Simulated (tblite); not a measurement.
## C$_{4}$H$_{11}$NO$_{3}$Si: geometry relaxation (part 2 of 3)

C$_{4}$H$_{11}$NO$_{3}$Si; GFN2-xTB geometry optimisation, gas phase (tblite 0.8.0). It belongs to a series of runs on one base structure; here: constitutional isomer.

Geometry of the input (Å):
```
C  3.1430  -0.0581  0.1345
O  2.1047  -0.5881  -0.6645
C  0.9395  -0.3212  0.0365
C  0.1430  -1.5282  0.3878
O  -1.0859  -1.1249  0.9195
Si -1.4309  0.2223  -0.1000
C  -1.8450  1.7542  0.8735
N  -2.6462  -0.1255  -1.3195
O  0.1434  0.4580  -0.8085
H  3.1142  -0.5437  1.1351
H  4.0822  -0.2881  -0.4128
H  3.0484  1.0408  0.2364
H  1.1436  0.2362  0.9944
H  0.0413  -2.2523  -0.4550
H  0.6797  -2.1264  1.1882
H  -1.1924  2.5604  0.4847
H  -1.5505  1.6717  1.9546
H  -2.8943  2.0880  0.7461
H  -2.3349  -0.8299  -2.0039
H  -3.6082  -0.2344  -0.9688
```

**Trajectory as extended XYZ, continued**
```
20
Properties=species:S:1:pos:R:3:forces:R:3 step=66 energy=-847.02125
C     2.9381   -0.1462   -0.7110    0.0040   0.0360  -0.0270
O     1.8423   -0.9557   -0.3455    0.0290  -0.0320   0.0910
C     1.0608   -0.4358    0.6813    0.0000  -0.0090   0.0180
C     0.0488   -1.5350    1.0705   -0.0170   0.0490  -0.0330
O    -1.1724   -1.2231    0.4875   -0.0600   0.0000   0.0120
Si   -1.2324    0.3457   -0.0175   -0.0050  -0.0230   0.0230
C    -2.3434    1.4279    1.0634   -0.0460   0.0130   0.0150
N    -1.6263    0.4046   -1.6842    0.0810  -0.0280   0.0190
O     0.3549    0.6910    0.2926    0.0030  -0.0390   0.0370
H     3.5410    0.1046    0.1709   -0.0110   0.0070  -0.0390
H     3.5296   -0.7381   -1.4058    0.0090   0.0140  -0.0230
H     2.6015    0.7743   -1.1946    0.0050   0.0330   0.0230
H     1.6990   -0.1470    1.5367    0.0310  -0.0270  -0.0210
H     0.4077   -2.4886    0.6799   -0.0240  -0.0410   0.0210
H    -0.0666   -1.5891    2.1579    0.0380  -0.0060  -0.0190
H    -2.2095    2.4829    0.8672    0.0810   0.0540  -0.0770
H    -2.1474    1.2633    2.1180   -0.0040   0.0030   0.0240
H    -3.3856    1.1984    0.8805   -0.0370  -0.0450  -0.0180
H    -1.4873   -0.4134   -2.2530   -0.0010   0.0140  -0.0450
H    -2.3579    0.9898   -2.0364   -0.0740   0.0270   0.0180
20
Properties=species:S:1:pos:R:3:forces:R:3 step=73 energy=-847.03555
C     2.9293   -0.1274   -0.7092   -0.0320  -0.0120   0.0130
O     1.8655   -0.9721   -0.3171   -0.0200   0.0760  -0.0340
C     1.0612   -0.4566    0.6944    0.0280   0.0010   0.0290
C     0.0521   -1.5627    1.0677    0.0260  -0.0500   0.0340
O    -1.1794   -1.2469    0.5067    0.0040   0.0250   0.0150
Si   -1.2361    0.3205   -0.0035    0.0730   0.0090   0.0050
C    -2.3381    1.4451    1.0422    0.0600  -0.0010  -0.0320
N    -1.6062    0.4319   -1.6789   -0.0810   0.0070   0.0630
O     0.3505    0.6664    0.3064    0.0170  -0.0600  -0.0330
H     3.5530    0.1228    0.1590   -0.0060   0.0070  -0.0660
H     3.5067   -0.7022   -1.4320    0.0000   0.0740   0.0170
H     2.5571    0.7956   -1.1661    0.0060  -0.0630   0.0410
H     1.6883   -0.1634    1.5561    0.0230  -0.0290   0.0220
H     0.4111   -2.5110    0.6600   -0.0480   0.0090   0.0110
H    -0.0435   -1.6366    2.1558   -0.0190  -0.0130  -0.0140
H    -2.1516    2.4811    0.7848   -0.0740   0.0090  -0.0030
H    -2.1604    1.3317    2.1075   -0.0020  -0.0150  -0.0360
H    -3.3805    1.2240    0.8490   -0.0220   0.0580   0.0080
H    -1.4665   -0.3807   -2.2577    0.0070   0.0350  -0.0480
H    -2.4179    0.9512   -1.9669    0.0590  -0.0680   0.0090
20
Properties=species:S:1:pos:R:3:forces:R:3 step=79 energy=-847.05229
C     2.8307   -0.0911   -0.7658   -0.0180   0.0150  -0.0190
O     1.8458   -0.9914   -0.3001    0.0470  -0.0440   0.0230
C     1.0819   -0.5168    0.7624   -0.0340  -0.0230  -0.0300
C     0.0491   -1.6191    1.0950   -0.0420   0.0050   0.0200
O    -1.1730   -1.2567    0.5360    0.0120   0.0470   0.0770
Si   -1.1879    0.3195    0.0524   -0.0440   0.0210  -0.0490
C    -2.3328    1.4823    1.0044   -0.0080   0.0030  -0.0280
N    -1.4962    0.4606   -1.6328   -0.0190  -0.0500  -0.0540
O     0.3864    0.6356    0.4387    0.0010  -0.0180   0.0250
H     3.4865    0.2326    0.0494   -0.0110  -0.0260   0.0430
H     3.4095   -0.6328   -1.5102   -0.0070  -0.0260  -0.0060
H     2.3683    0.7855   -1.2219   -0.0320   0.0790  -0.0030
H     1.7342   -0.2760    1.6260   -0.0470  -0.0650  -0.0840
H     0.3657   -2.5695    0.6600    0.0830   0.0510   0.0070
H    -0.0616   -1.7234    2.1775    0.0120  -0.0080   0.0400
H    -2.1629    2.5028    0.6813    0.0240  -0.0010   0.0460
H    -2.1706    1.4306    2.0759   -0.0240   0.0390  -0.0130
H    -3.3752    1.2541    0.8071    0.0790  -0.0610   0.0100
H    -1.2472   -0.3007   -2.2457    0.0420   0.0370   0.0070
H    -2.3558    0.8844   -1.9313   -0.0160   0.0260  -0.0120
20
Properties=species:S:1:pos:R:3:forces:R:3 step=85 energy=-847.06003
C     2.7839   -0.0745   -0.7877   -0.0020  -0.0090   0.0250
O     1.8374   -1.0071   -0.3029   -0.0360   0.0080  -0.0230
C     1.0845   -0.5452    0.7754    0.0080   0.0150  -0.0030
C     0.0451   -1.6360    1.1094    0.0030   0.0310   0.0010
O    -1.1767   -1.2508    0.5680   -0.0190  -0.0060   0.0100
Si   -1.1697    0.3221    0.0684   -0.0230  -0.0050   0.0230
C    -2.3231    1.4978    0.9896   -0.0140   0.0070   0.0190
N    -1.4654    0.4642   -1.6182    0.0560  -0.0240  -0.0020
O     0.4024    0.6213    0.4810   -0.0150  -0.0140  -0.0170
H     3.4416    0.2634    0.0211   -0.0130   0.0060   0.0120
H     3.3696   -0.6033   -1.5364   -0.0270   0.0110  -0.0290
H     2.2864    0.7918   -1.2337    0.0190  -0.0280   0.0280
H     1.7492   -0.3386    1.6333    0.0220   0.0330   0.0050
H     0.3688   -2.5783    0.6646   -0.0250  -0.0200  -0.0320
H    -0.0587   -1.7516    2.1911    0.0260  -0.0030   0.0470
H    -2.1613    2.5144    0.6527    0.0060  -0.0040  -0.0060
H    -2.1804    1.4758    2.0639    0.0260  -0.0090   0.0170
H    -3.3576    1.2457    0.7879    0.0180  -0.0190  -0.0190
H    -1.1487   -0.2630   -2.2406   -0.0110   0.0430  -0.0220
H    -2.3326    0.8624   -1.9287    0.0020  -0.0150  -0.0360
20
Properties=species:S:1:pos:R:3:forces:R:3 step=91 energy=-847.06348
C     2.7552   -0.0680   -0.7952   -0.0190   0.0070   0.0100
O     1.8210   -1.0138   -0.3109   -0.0030   0.0360   0.0010
C     1.0841   -0.5571    0.7809    0.0150   0.0030  -0.0010
C     0.0428   -1.6442    1.1208    0.0100   0.0140   0.0030
O    -1.1841   -1.2461    0.6000   -0.0290   0.0000   0.0140
Si   -1.1639    0.3201    0.0800    0.0220  -0.0070  -0.0150
C    -2.3159    1.5050    0.9869    0.0080  -0.0010  -0.0150
N    -1.4382    0.4635   -1.6115    0.0000   0.0190   0.0110
O     0.4066    0.6147    0.4993   -0.0050  -0.0250   0.0080
H     3.4100    0.2784    0.0140   -0.0080  -0.0500  -0.0360
H     3.3367   -0.5833   -1.5559    0.0130   0.0090  -0.0010
H     2.2433    0.7947   -1.2305    0.0070  -0.0080   0.0140
H     1.7642   -0.3588    1.6298   -0.0120   0.0280  -0.0050
H     0.3503   -2.5843    0.6571   -0.0110   0.0110   0.0170
H    -0.0434   -1.7687    2.2049    0.0140  -0.0120  -0.0200
H    -2.1572    2.5175    0.6368   -0.0030  -0.0030  -0.0130
H    -2.1749    1.4988    2.0620   -0.0100  -0.0310  -0.0140
H    -3.3433    1.2379    0.7736   -0.0270   0.0200   0.0420
H    -1.0876   -0.2344   -2.2479    0.0340  -0.0080   0.0030
H    -2.3109    0.8388   -1.9362    0.0040  -0.0010  -0.0020
20
Properties=species:S:1:pos:R:3:forces:R:3 step=97 energy=-847.06654
C     2.7112   -0.0621   -0.8193    0.0010  -0.0150  -0.0110
O     1.7906   -1.0113   -0.3186   -0.0060  -0.0110   0.0120
C     1.0822   -0.5652    0.7964   -0.0270   0.0170  -0.0020
C     0.0359   -1.6480    1.1382    0.0090  -0.0130  -0.0060
O    -1.1950   -1.2352    0.6349    0.0200   0.0050   0.0060
Si   -1.1534    0.3230    0.0898   -0.0260   0.0040   0.0160
C    -2.3160    1.5059    0.9815   -0.0220  -0.0050   0.0160
N    -1.3804    0.4717   -1.6086   -0.0090   0.0170   0.0100
O     0.4075    0.6128    0.5428    0.0000   0.0370  -0.0270
H     3.3756    0.2865   -0.0217    0.0220  -0.0100   0.0070
H     3.2874   -0.5754   -1.5853    0.0030  -0.0040  -0.0180
H     2.1904    0.7965   -1.2506   -0.0050   0.0080   0.0170
H     1.7787   -0.3729    1.6332   -0.0040  -0.0360  -0.0090
H     0.3263   -2.5863    0.6614    0.0250  -0.0020  -0.0110
H    -0.0370   -1.7904    2.2206   -0.0080   0.0280  -0.0070
H    -2.1697    2.5182    0.6258   -0.0030  -0.0150  -0.0020
H    -2.1696    1.4998    2.0557    0.0070   0.0110   0.0020
H    -3.3430    1.2273    0.7831   -0.0310   0.0140  -0.0070
H    -0.9737   -0.2046   -2.2355    0.0060   0.0060  -0.0050
H    -2.2530    0.8204   -1.9656    0.0470  -0.0350   0.0190
20
Properties=species:S:1:pos:R:3:forces:R:3 step=103 energy=-847.06878
C     2.6921   -0.0625   -0.8315    0.0170  -0.0070  -0.0050
O     1.7736   -1.0114   -0.3251    0.0180  -0.0140  -0.0220
C     1.0756   -0.5660    0.7969    0.0060  -0.0160  -0.0010
C     0.0338   -1.6503    1.1429   -0.0200   0.0040  -0.0050
O    -1.2021   -1.2334    0.6549    0.0100  -0.0070  -0.0210
Si   -1.1586    0.3221    0.1019    0.0080   0.0050  -0.0020
C    -2.3273    1.5066    0.9831    0.0010  -0.0040   0.0020
N    -1.3425    0.4796   -1.6005   -0.0030  -0.0160  -0.0230
O     0.4033    0.6147    0.5524   -0.0060   0.0000   0.0290
H     3.3692    0.2775   -0.0403    0.0100  -0.0140   0.0040
H     3.2590   -0.5700   -1.6096   -0.0340   0.0010   0.0020
H     2.1663    0.8012   -1.2463    0.0100   0.0090   0.0040
H     1.7795   -0.3866    1.6288    0.0170   0.0120   0.0120
H     0.3245   -2.5862    0.6598   -0.0080   0.0200  -0.0020
H    -0.0325   -1.7955    2.2250    0.0070   0.0110   0.0030
H    -2.1764    2.5143    0.6171   -0.0110   0.0000   0.0020
H    -2.1685    1.5088    2.0554   -0.0270   0.0160   0.0100
H    -3.3580    1.2335    0.7928    0.0190  -0.0060  -0.0010
H    -0.8998   -0.1818   -2.2199    0.0100   0.0120   0.0160
H    -2.2163    0.7962   -1.9798   -0.0240  -0.0040  -0.0040
20
Properties=species:S:1:pos:R:3:forces:R:3 step=109 energy=-847.07132
C     2.6732   -0.0650   -0.8433    0.0040   0.0270  -0.0010
O     1.7576   -1.0138   -0.3326   -0.0220   0.0520  -0.0010
C     1.0735   -0.5723    0.8012    0.0220   0.0140   0.0010
C     0.0299   -1.6530    1.1473    0.0180   0.0050   0.0130
O    -1.2068   -1.2313    0.6667    0.0030  -0.0010   0.0080
Si   -1.1585    0.3254    0.1163    0.0100   0.0000   0.0050
C    -2.3385    1.5081    0.9840   -0.0110   0.0180  -0.0120
N    -1.3131    0.4882   -1.5890    0.0190   0.0150   0.0330
O     0.4024    0.6132    0.5763    0.0080   0.0020   0.0030
H     3.3809    0.2463   -0.0659    0.0080  -0.0470  -0.0260
H     3.1984   -0.5595   -1.6565    0.0280  -0.0150   0.0020
H     2.1513    0.8190   -1.2190   -0.0200   0.0030   0.0190
H     1.7884   -0.4020    1.6269   -0.0040  -0.0020  -0.0150
H     0.3164   -2.5851    0.6554   -0.0100  -0.0100   0.0270
H    -0.0238   -1.7959    2.2307   -0.0330  -0.0290  -0.0160
H    -2.1932    2.5087    0.5978   -0.0060   0.0270   0.0130
H    -2.1903    1.5334    2.0574    0.0140  -0.0010   0.0010
H    -3.3672    1.2293    0.7951    0.0010  -0.0380  -0.0230
H    -0.7928   -0.1291   -2.1929   -0.0190   0.0010  -0.0280
H    -2.1929    0.7461   -1.9977   -0.0100  -0.0230  -0.0050
20
Properties=species:S:1:pos:R:3:forces:R:3 step=115 energy=-847.07545
C     2.6756   -0.0728   -0.8482   -0.0020  -0.0190  -0.0070
O     1.7368   -0.9994   -0.3404   -0.0050  -0.0250  -0.0190
C     1.0732   -0.5603    0.8055   -0.0160  -0.0170  -0.0090
C     0.0330   -1.6452    1.1539   -0.0170  -0.0020  -0.0100
O    -1.2052   -1.2248    0.6756   -0.0120   0.0150   0.0180
Si   -1.1592    0.3313    0.1231    0.0100   0.0150   0.0080
C    -2.3555    1.5066    0.9794    0.0140  -0.0060   0.0080
N    -1.3060    0.4997   -1.5828    0.0240   0.0180  -0.0030
O     0.3982    0.6255    0.5922    0.0080   0.0040  -0.0030
H     3.4353    0.1585   -0.0942    0.0060   0.0140   0.0240
H     3.1431   -0.5559   -1.7034   -0.0180   0.0160  -0.0150
H     2.1765    0.8495   -1.1549    0.0290   0.0210  -0.0040
H     1.7985   -0.3938    1.6214   -0.0030  -0.0030  -0.0010
H     0.3154   -2.5754    0.6564    0.0220  -0.0080   0.0270
H    -0.0243   -1.7971    2.2353   -0.0010  -0.0020   0.0040
H    -2.2182    2.5077    0.5909   -0.0500  -0.0010  -0.0160
H    -2.2142    1.5438    2.0534    0.0180  -0.0290   0.0050
H    -3.3769    1.2029    0.7872    0.0080   0.0250  -0.0250
H    -0.7313   -0.0660   -2.1878    0.0180  -0.0230  -0.0080
H    -2.1999    0.6757   -2.0044   -0.0330   0.0060   0.0250
20
Properties=species:S:1:pos:R:3:forces:R:3 step=121 energy=-847.07794
C     2.6941   -0.0863   -0.8427    0.0110   0.0130  -0.0100
O     1.7256   -0.9925   -0.3541    0.0070   0.0040  -0.0130
C     1.0716   -0.5493    0.7958   -0.0060  -0.0110   0.0010
C     0.0345   -1.6322    1.1582   -0.0100   0.0030   0.0030
O    -1.2070   -1.2129    0.6879    0.0000  -0.0020  -0.0070
Si   -1.1627    0.3388    0.1203    0.0020   0.0000  -0.0040
C    -2.3708    1.5001    0.9776    0.0000  -0.0050  -0.0080
N    -1.3185    0.5079   -1.5851    0.0230   0.0140   0.0140
O     0.3964    0.6370    0.5803    0.0030  -0.0100   0.0000
H     3.4863    0.0690   -0.1011   -0.0090  -0.0060   0.0030
H     3.1105   -0.5428   -1.7379   -0.0020   0.0060   0.0000
H     2.2367    0.8763   -1.0862    0.0040  -0.0050   0.0020
H     1.8028   -0.3790    1.6055   -0.0010  -0.0050  -0.0040
H     0.3187   -2.5664    0.6690   -0.0080   0.0010  -0.0080
H    -0.0163   -1.7803    2.2403    0.0050   0.0200   0.0170
H    -2.2535    2.5047    0.5917   -0.0010   0.0020   0.0130
H    -2.2272    1.5271    2.0520   -0.0160   0.0080  -0.0150
H    -3.3880    1.1867    0.7786    0.0010  -0.0070   0.0110
H    -0.7130   -0.0227   -2.1920    0.0050  -0.0200  -0.0100
H    -2.2254    0.6275   -1.9999   -0.0090   0.0020   0.0130
20
Properties=species:S:1:pos:R:3:forces:R:3 step=127 energy=-847.07882
C     2.6985   -0.0889   -0.8452   -0.0030   0.0060   0.0010
O     1.7233   -0.9919   -0.3626    0.0000   0.0080   0.0020
C     1.0742   -0.5498    0.7907    0.0080   0.0030  -0.0030
C     0.0339   -1.6258    1.1608   -0.0030  -0.0020   0.0060
O    -1.2039   -1.2099    0.6784   -0.0010  -0.0010  -0.0030
Si   -1.1572    0.3442    0.1169   -0.0070   0.0000  -0.0070
C    -2.3753    1.4933    0.9785   -0.0060   0.0040   0.0000
N    -1.3118    0.5151   -1.5890   -0.0170   0.0050   0.0020
O     0.4016    0.6391    0.5791    0.0020   0.0040   0.0040
H     3.4862    0.0604   -0.0979    0.0000   0.0010   0.0020
H     3.1183   -0.5442   -1.7389   -0.0010  -0.0070  -0.0060
H     2.2474    0.8763   -1.0898   -0.0020  -0.0050   0.0080
H     1.8083   -0.3836    1.5987    0.0040   0.0010  -0.0120
H     0.3160   -2.5683    0.6868   -0.0020   0.0020   0.0030
H    -0.0200   -1.7529    2.2461   -0.0040  -0.0010  -0.0050
H    -2.2685    2.5036    0.6050    0.0090  -0.0060  -0.0140
H    -2.2357    1.5144    2.0532   -0.0010  -0.0050   0.0070
H    -3.3899    1.1721    0.7775    0.0080  -0.0070  -0.0020
H    -0.7273   -0.0376   -2.1978    0.0000  -0.0030   0.0110
H    -2.2233    0.6447   -1.9923    0.0160   0.0040   0.0060
20
Properties=species:S:1:pos:R:3:forces:R:3 step=133 energy=-847.07904
C     2.6934   -0.0904   -0.8508   -0.0090   0.0000   0.0080
O     1.7155   -0.9901   -0.3674   -0.0030   0.0040   0.0010
C     1.0745   -0.5487    0.7909    0.0010  -0.0090   0.0020
C     0.0332   -1.6231    1.1638    0.0000  -0.0050   0.0010
O    -1.2030   -1.2090    0.6757    0.0090   0.0030   0.0010
Si   -1.1548    0.3470    0.1195    0.0030   0.0010   0.0000
C    -2.3785    1.4903    0.9797    0.0010  -0.0020  -0.0010
N    -1.3011    0.5210   -1.5867    0.0000  -0.0040   0.0010
O     0.4030    0.6425    0.5872   -0.0040  -0.0150  -0.0010
H     3.4837    0.0538   -0.1051    0.0020  -0.0040  -0.0050
H     3.1079   -0.5449   -1.7478   -0.0050   0.0020   0.0040
H     2.2442    0.8770   -1.0890    0.0020   0.0080  -0.0050
H     1.8151   -0.3868    1.5934   -0.0020   0.0020   0.0010
H     0.3157   -2.5683    0.6955    0.0000   0.0030  -0.0010
H    -0.0248   -1.7459    2.2494    0.0040   0.0060  -0.0030
H    -2.2752    2.4997    0.6029   -0.0010  -0.0040   0.0020
H    -2.2425    1.5121    2.0550    0.0050   0.0050  -0.0050
H    -3.3899    1.1617    0.7764   -0.0060   0.0010  -0.0050
H    -0.7114   -0.0347   -2.1882   -0.0110   0.0060   0.0020
H    -2.2101    0.6477   -1.9962    0.0120   0.0020   0.0030
20
Properties=species:S:1:pos:R:3:forces:R:3 step=139 energy=-847.07923
C     2.6770   -0.0878   -0.8599    0.0030  -0.0020  -0.0040
O     1.7041   -0.9895   -0.3706    0.0000   0.0020   0.0000
C     1.0759   -0.5539    0.7967   -0.0030   0.0080  -0.0020
C     0.0330   -1.6256    1.1704    0.0040   0.0010  -0.0030
O    -1.2013   -1.2085    0.6798   -0.0010  -0.0090   0.0010
Si   -1.1485    0.3481    0.1261    0.0010  -0.0070   0.0040
C    -2.3814    1.4885    0.9760    0.0060   0.0020  -0.0020
N    -1.2802    0.5270   -1.5807    0.0000   0.0010   0.0020
O     0.4062    0.6403    0.6059    0.0000   0.0080  -0.0010
H     3.4748    0.0532   -0.1216   -0.0030   0.0030   0.0000
H     3.0840   -0.5400   -1.7614   -0.0050  -0.0020  -0.0020
H     2.2266    0.8804   -1.0929    0.0020   0.0000   0.0070
H     1.8243   -0.3983    1.5931   -0.0040  -0.0040   0.0040
H     0.3140   -2.5714    0.7030   -0.0010  -0.0050   0.0060
H    -0.0269   -1.7447    2.2562    0.0060  -0.0040  -0.0020
H    -2.2812    2.4954    0.5925   -0.0050   0.0040   0.0000
H    -2.2472    1.5190    2.0512   -0.0050   0.0000  -0.0050
H    -3.3906    1.1534    0.7709    0.0050   0.0020   0.0040
H    -0.6816   -0.0224   -2.1787   -0.0020  -0.0030  -0.0040
H    -2.1864    0.6477   -1.9977    0.0020   0.0040  -0.0020
```

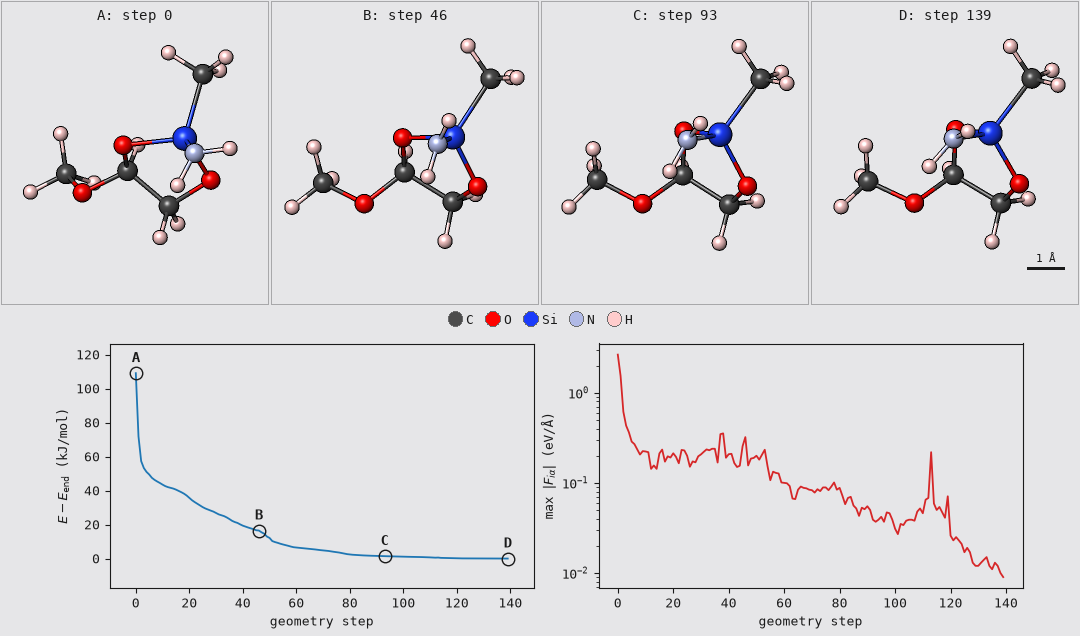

*Frames of the relaxation (ball-and-stick view, seen at a tilt) above the curves, on which the letters mark them (steps are counted from 0).*

Cost: the GFN2-xTB geometry optimisation behind this (20 atoms in its input) needed 1.2 s of wall time on one thread of Arm Neoverse V1, with a peak memory of 0.18 GiB. The host was shared with other jobs.
